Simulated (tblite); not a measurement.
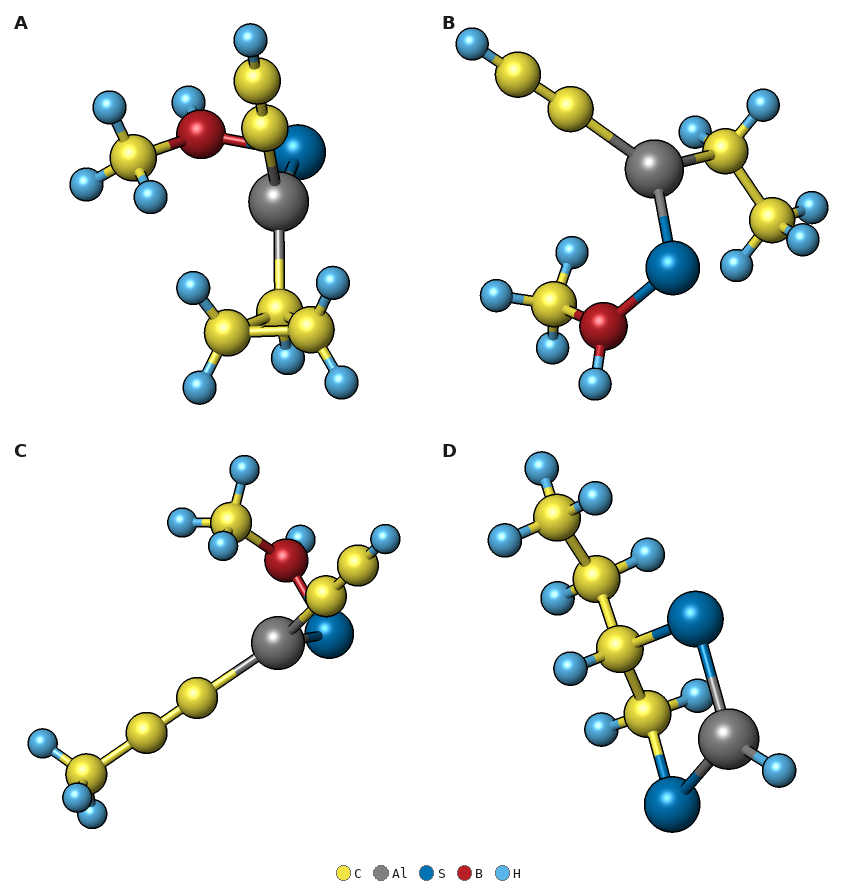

(Drawn from a calculation with tblite.)

```xyz
18
charge 0, multiplicity 1
C    -0.0857    3.6308    1.0073
C     0.2121    2.4654    0.8606
Al    0.5974    0.5644    0.7072
C     2.0519   -0.3623   -0.3170
C     1.8235   -1.8798   -0.4630
S    -0.7755   -0.6757    1.9666
B    -2.1669   -0.6901    0.8780
C    -2.1599   -0.0292   -0.5580
H    -0.3318    4.6505    1.1248
H     2.1613    0.0868   -1.3140
H     3.0237   -0.1975    0.1711
H     0.9112   -2.0815   -1.0264
H     1.7182   -2.3466    0.5170
H     2.6567   -2.3551   -0.9813
H    -3.1333   -1.2234    1.2710
H    -2.8126    0.8445   -0.5730
H    -1.1619    0.3121   -0.8794
H    -2.5373   -0.7068   -1.3232
```

> Which picture belongs to the input above?

B. The file holds C5H10AlBS, `C#[C][Al]([CH2]C)[S]BC`.

Time and hardware: 4 timed runs behind this (inputs of 16 to 19 atoms) needed 1.1 to 1.7 s of wall time each, on one thread of Arm Neoverse N1. The hosts were shared with other jobs.
